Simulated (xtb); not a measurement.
Energy and gradient calculation, with input and output: C₂H₇AlCl (charge −1)

- system: C₂H₇AlCl, charge −1
- method: GFN1-xTB (xtb 6.7.1)

The geometry comes from this level: GFN2-xTB.

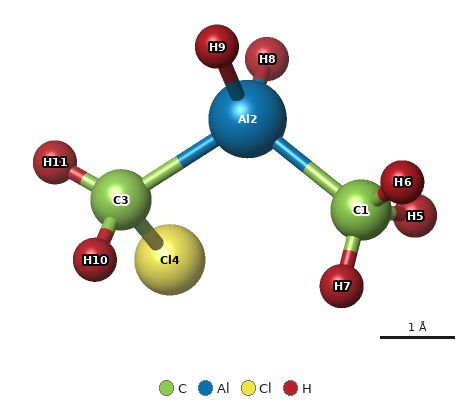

**Figure 1.** The structure as given in the input (ball-and-stick view, seen at a tilt; atoms are numbered from 1 in the order of the input). Sticks mark near contacts. Bond lengths as drawn: Al–C 2.04 to 2.07 Å, Al–H 1.60 to 1.61 Å, C–Cl 1.79 Å and C–H 1.10 Å.

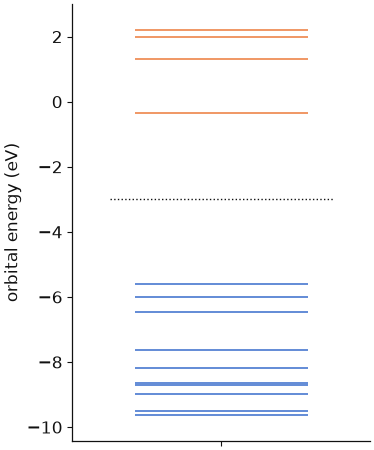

**Figure 2.** Orbital energies near the frontier; the dotted line parts filled from empty levels, and levels within 0.02 eV of each other stand side by side. Highest filled −5.62 eV, lowest empty −0.35 eV, 5.27 eV apart.

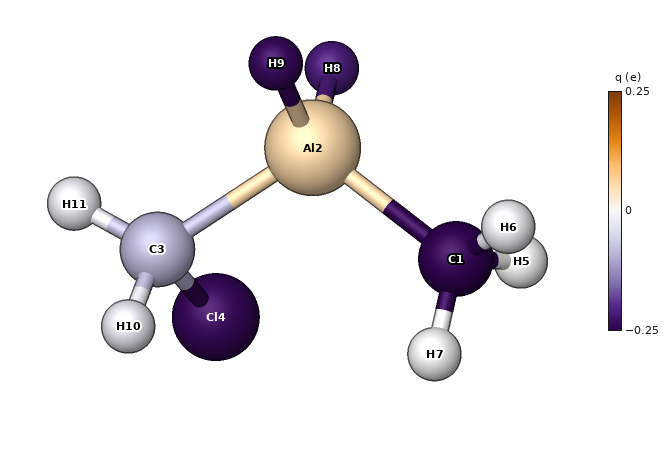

**Figure 3.** Mulliken charges, as the colour of each atom (ball-and-stick view, seen at a tilt; atoms are numbered from 1 in the order of the input). By element: C −0.24 to −0.08, Al +0.06, Cl −0.24 and H −0.23 to 0.00 e.

The input and output of the run follow.

### Input file (geom.xyz)
```
11

C     -0.965860     1.406980     0.083200
Al    -0.259800    -0.396290     0.715760
C      1.338980    -0.989470    -0.463250
Cl     0.332470    -1.141900    -1.936330
H     -1.943150     1.321260    -0.414340
H     -1.131060     2.086380     0.932410
H     -0.328280     1.963240    -0.618000
H     -1.356800    -1.558420     0.592030
H      0.373880    -0.356930     2.193420
H      2.173960    -0.343640    -0.763510
H      1.765650    -1.991210    -0.321390
```

### File .CHRG
```
-1
```

### File .UHF
```
0
```

Launched with:
```bash
xtb geom.xyz --json --gfn 1 --grad > geom.out 2> xtb.err
```

### Log
```
* xtb version 6.7.1
   ID    Z sym.   atoms
    1    6 C      1, 3
    2   13 Al     2
    3   17 Cl     4
    4    1 H      5-11

           -------------------------------------------------
          |                Calculation Setup                |
           -------------------------------------------------

          program call               : xtb geom.xyz --json --gfn 1 --grad
          coordinate file            : geom.xyz
          omp threads                :                     1

molecular fragmentation (1/2 indicates fragments):
11111111211
# atoms in fragment 1/2:    10     1
 fragment masses (1/2) :       92.50        1.01
CMA distance (Bohr)    :   5.291
constraining FC (au)   :  0.0500

           -------------------------------------------------
          |                 G F N 1 - x T B                 |
           -------------------------------------------------

      * Hamiltonian:
        H0-scaling (s, p, d)           1.850000    2.250000    2.000000
        zeta-weighting                 0.000000
      * Dispersion:
        s8                             2.400000
        a1                             0.630000
        a2                             5.000000
        s9                             0.000000
      * Repulsion:
        kExp                           1.500000
        rExp                           1.000000
      * Coulomb:
        alpha                          2.000000
        third order                    atomic
        anisotropic                    false
      * Halogen bond correction:
        rad-scale                      1.300000
        damping                        0.440000

          ...................................................
          :                      SETUP                      :
          :.................................................:
          :  # basis functions                  42          :
          :  # atomic orbitals                  40          :
          :  # shells                           24          :
          :  # electrons                        26          :
          :  # halogen bonds                     0          :
          :  max. iterations                   250          :
          :  Hamiltonian                  GFN1-xTB          :
          :  restarted?                      false          :
          :  GBSA solvation                  false          :
          :  PC potential                    false          :
          :  electronic temp.          300.0000000     K    :
          :  accuracy                    1.0000000          :
          :  -> integral cutoff          0.2500000E+02      :
          :  -> integral neglect         0.1000000E-07      :
          :  -> SCF convergence          0.1000000E-05 Eh   :
          :  -> wf. convergence          0.2000000E-04 e    :
          :  Broyden damping             0.4000000          :
          :  net charge                         -1          :
          :  unpaired electrons                  0          :
          ...................................................

 iter      E             dE          RMSdq      gap      omega  full diag
   1    -13.8022854 -0.138023E+02  0.690E+00    5.59       0.0  T
   2    -13.8451358 -0.428504E-01  0.419E+00    5.44       1.0  T
   3    -13.8457692 -0.633343E-03  0.707E-01    5.20       1.0  T
   4    -13.8465248 -0.755634E-03  0.543E-02    5.25       1.0  T
   5    -13.8465334 -0.862953E-05  0.146E-02    5.26       2.1  T
   6    -13.8465342 -0.826162E-06  0.223E-03    5.27      13.5  T
   7    -13.8465343 -0.209190E-07  0.755E-04    5.27      39.9  T
   8    -13.8465343 -0.109185E-08  0.888E-05    5.27     339.6  T
   9    -13.8465343 -0.155147E-10  0.243E-05    5.27    1242.3  T

   *** convergence criteria satisfied after 9 iterations ***

         #    Occupation            Energy/Eh            Energy/eV
      -------------------------------------------------------------
         1        2.0000           -0.7303153             -19.8729
       ...           ...                  ...                  ...
         7        2.0000           -0.3203305              -8.7166
         8        2.0000           -0.3180529              -8.6547
         9        2.0000           -0.3004878              -8.1767
        10        2.0000           -0.2802699              -7.6265
        11        2.0000           -0.2376888              -6.4678
        12        2.0000           -0.2207474              -6.0068
        13        2.0000           -0.2064230              -5.6171 (HOMO)
        14                         -0.0128028              -0.3484 (LUMO)
        15                          0.0481343               1.3098
        16                          0.0731700               1.9911
        17                          0.0813873               2.2147
        18                          0.0860291               2.3410
       ...                                ...                  ...
        40                          1.1660139              31.7289
      -------------------------------------------------------------
                  HL-Gap            0.1936202 Eh            5.2687 eV
             Fermi-level           -0.1096129 Eh           -2.9827 eV

 SCC (total)                   0 d,  0 h,  0 min,  0.007 sec
 SCC setup                      ...        0 min,  0.000 sec (  0.855%)
 Dispersion                     ...        0 min,  0.000 sec (  0.417%)
 classical contributions        ...        0 min,  0.000 sec (  0.099%)
 integral evaluation            ...        0 min,  0.002 sec ( 23.908%)
 iterations                     ...        0 min,  0.002 sec ( 31.704%)
 molecular gradient             ...        0 min,  0.003 sec ( 41.453%)
 printout                       ...        0 min,  0.000 sec (  1.429%)

         :::::::::::::::::::::::::::::::::::::::::::::::::::::
         ::                     SUMMARY                     ::
         :::::::::::::::::::::::::::::::::::::::::::::::::::::
         :: total energy             -13.752474332927 Eh    ::
         :: gradient norm              0.032401510032 Eh/a0 ::
         :: HOMO-LUMO gap              5.268673252393 eV    ::
         ::.................................................::
         :: SCC energy               -13.846534269250 Eh    ::
         :: -> electrostatic           0.100543991877 Eh    ::
         :: repulsion energy           0.097597357738 Eh    ::
         :: dispersion energy         -0.003537421416 Eh    ::
         :: halogen bond corr.         0.000000000000 Eh    ::
         :: add. restraining           0.000000000000 Eh    ::
         :: total charge              -1.000000000000 e     ::
         :::::::::::::::::::::::::::::::::::::::::::::::::::::

           -------------------------------------------------
          |                Property Printout                |
           -------------------------------------------------

    * Orbital Energies and Occupations

         #    Occupation            Energy/Eh            Energy/eV
      -------------------------------------------------------------
         1        2.0000           -0.7303153             -19.8729
         2        2.0000           -0.4358668             -11.8605
         3        2.0000           -0.4247906             -11.5591
         4        2.0000           -0.3537275              -9.6254
         5        2.0000           -0.3496954              -9.5157
         6        2.0000           -0.3296531              -8.9703
         7        2.0000           -0.3203305              -8.7166
         8        2.0000           -0.3180529              -8.6547
         9        2.0000           -0.3004878              -8.1767
        10        2.0000           -0.2802699              -7.6265
        11        2.0000           -0.2376888              -6.4678
        12        2.0000           -0.2207474              -6.0068
        13        2.0000           -0.2064230              -5.6171 (HOMO)
        14                         -0.0128028              -0.3484 (LUMO)
        15                          0.0481343               1.3098
        16                          0.0731700               1.9911
        17                          0.0813873               2.2147
        18                          0.0860291               2.3410
        19                          0.0927223               2.5231
        20                          0.1011719               2.7530
        21                          0.1344555               3.6587
        22                          0.1407264               3.8294
        23                          0.1459366               3.9711
        24                          0.1486264               4.0443
       ...                                ...                  ...
        40                          1.1660139              31.7289
      -------------------------------------------------------------
                  HL-Gap            0.1936202 Eh            5.2687 eV
             Fermi-level           -0.1096129 Eh           -2.9827 eV

  Mulliken/CM5 charges         n(s)   n(p)   n(d)
     1     -0.24253 -0.35841   1.011  3.232  0.000
     2      0.05624 -0.16012   1.237  1.367  0.340
     3     -0.08321 -0.15558   1.067  3.016  0.000
     4     -0.23738 -0.23995   1.916  5.327 -0.005
     5     -0.00193  0.05004   1.002  0.000  0.000
     6     -0.00831  0.04374   1.008  0.000  0.000
     7     -0.00228  0.04941   1.002  0.000  0.000
     8     -0.21088 -0.13902   1.211  0.000  0.000
     9     -0.23439 -0.16404   1.234  0.000  0.000
    10     -0.01897  0.03540   1.019  0.000  0.000
    11     -0.01636  0.03853   1.016  0.000  0.000

Wiberg/Mayer (AO) data.
largest (>0.10) Wiberg bond orders for each atom

 ---------------------------------------------------------------------------
     #   Z sym  total        # sym  WBO       # sym  WBO       # sym  WBO
 ---------------------------------------------------------------------------
     1   6      3.834 --     7      0.953     6      0.952     5      0.949
                             2      0.852
     2  13      3.584 --     1      0.852     8      0.843     9      0.823
                             3      0.681     4      0.216
     3   6      3.584 --    10      0.977    11      0.975     4      0.858
                             2      0.681
     4  17      1.109 --     3      0.858     2      0.216
     5   1      1.006 --     1      0.949
     6   1      1.006 --     1      0.952
     7   1      1.003 --     1      0.953
     8   1      0.957 --     2      0.843
     9   1      0.948 --     2      0.823
    10   1      1.016 --     3      0.977
    11   1      1.018 --     3      0.975
 ---------------------------------------------------------------------------

Topologies differ in total number of bonds
Writing topology from bond orders to xtbtopo.mol

 dipole moment from electron density (au)
     X       Y       Z
   0.5329   1.1055  -0.5086  total (Debye):    3.377

           -------------------------------------------------
          | TOTAL ENERGY              -13.752474332927 Eh   |
          | GRADIENT NORM               0.032401510032 Eh/α |
          | HOMO-LUMO GAP               5.268673252393 eV   |
           -------------------------------------------------

------------------------------------------------------------------------
------------------------------------------------------------------------
 total:
 *  cpu-time:     0 d,  0 h,  0 min,  0.012 sec
 * ratio c/w:     1.000 speedup
 SCF:
 *  cpu-time:     0 d,  0 h,  0 min,  0.008 sec
 * ratio c/w:     1.000 speedup
```

### Standard error
```
normal termination of xtb
```

### Key numbers

- outcome: converged
- electrons treated: 26
- total energy: −13.752474 hartree
- dispersion energy: −0.003537 hartree
- basis functions: 42
- largest force: 1.451 eV/Å
- HOMO: −5.62 eV
- LUMO: −0.35 eV
- hardware: 1 thread of Arm Neoverse V2, 112 GiB of memory available, shared host
- peak memory: 0.07 GiB
